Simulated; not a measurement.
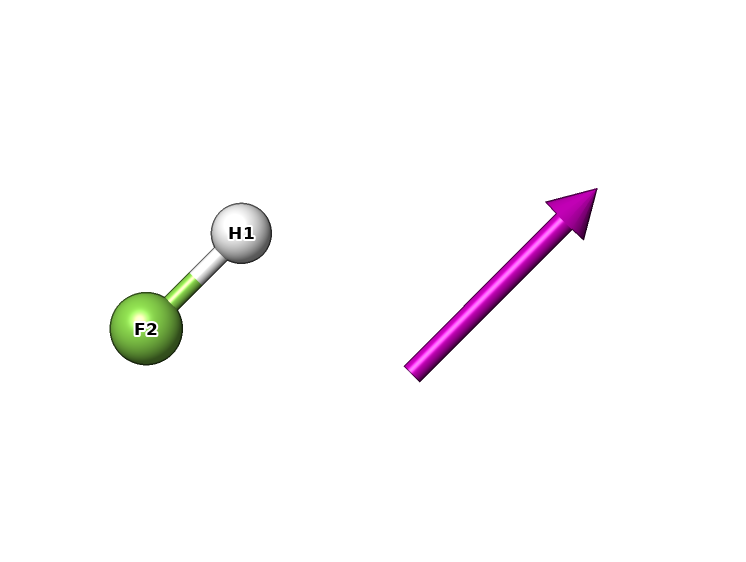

The arrow beside the molecule shows the direction of the dipole moment, from the negative to the positive end (its length means nothing). Computed geometry: PBE0-D4/def2-TZVP optimisation. Method: RKS PBE0-D4/def2-TZVP.

Q: How large is the dipole moment?

A: 1.93 D; it points from the side of F2 to the side of H1 (the outermost atoms at the two ends).

Cost: a run of the PBE0-D4/def2-TZVP vibrational analysis behind this (2 atoms in its input) took 0.95 s on 8 threads of Arm Neoverse N1. The host was shared, so the time is rough. The program was a development build.
